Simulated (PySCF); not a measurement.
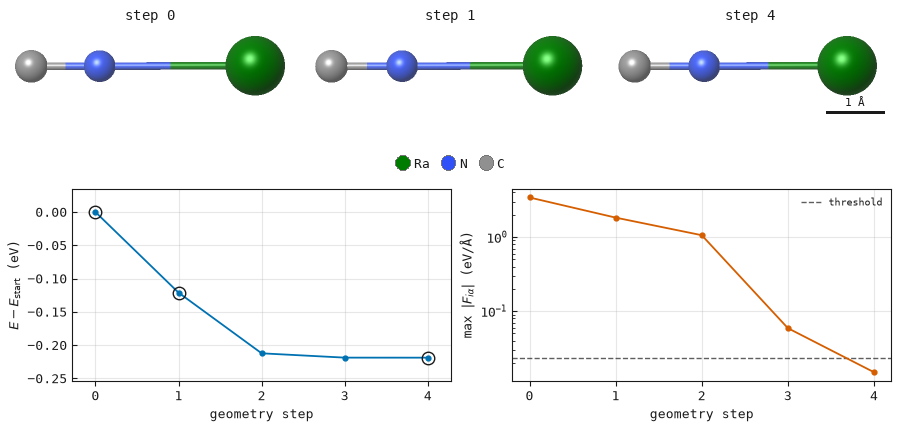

Frames of a relaxation of RaCN (charge +1), marked on the history of the run. The picture is a ball-and-stick view, seen at a tilt.

Method: RKS PBE, Ra CRENBL with ECP78, N def2-SVP, C def2-SVP; non-relativistic Hamiltonian with scalar-relativistic core potentials; density fitting (PySCF 2.14.0).

Input file:
```
mol = gto.M(atom='''
Ra     0.00000    -0.00000    -0.33349
N      0.00000     0.00000     2.35421
C      0.00000     0.00000     3.53421''',
    basis={'Ra': 'CRENBL', 'N': 'def2-SVP', 'C': 'def2-SVP'},
    ecp={'Ra': 'CRENBL'},
    charge=1, spin=0)
mf = dft.RKS(mol, xc='PBE')
mf.grids.atom_grid = (50, 194)  # f atoms: at least (60, 302), unpruned
mf = mf.density_fit()  # Ra AutoAux, N def2-universal-JKFIT, C def2-universal-JKFIT
mf.conv_tol = 1e-08; mf.max_cycle = 55
mf.kernel(dm0)
# quasi-Newton relaxation in Cartesian coordinates to a largest gradient under 0.00045 Eh/bohr, steps kept in the point group
```

Run as
```bash
OMP_NUM_THREADS=2 python run.py
```

> Describe the path.

The atom that moves furthest after the best rigid fit is Ra1 (0.14 Å). Largest moves by element: Ra 0.14 Å, N 0.08 Å, C 0.06 Å. Some distances before and after: Ra1–N2 2.688 → 2.468 Å, N2–C3 1.180 → 1.200 Å. Over 4 geometry steps the energy falls by 0.219 eV. The largest force component goes from 3.4 to 0.015 eV/Å. From step 0 to 1: Ra1 moves most (0.05 Å), energy −0.121 eV. From step 1 to 4: Ra1 moves most (0.09 Å), energy −0.098 eV.

| step | E − E(0), eV | largest force component, eV/Å |
| --- | --- | --- |
| 0 | 0.0000 | 3.4186 |
| 1 | -0.1211 | 1.8296 |
| 2 | -0.2122 | 1.0590 |
| 3 | -0.2187 | 0.0590 |
| 4 | -0.2188 | 0.0150 |

The PySCF run behind this (3 atoms in its input) took 5.6 s of wall time on 2 threads of Intel Xeon Platinum 8375C (Ice Lake). The host was shared with other jobs.
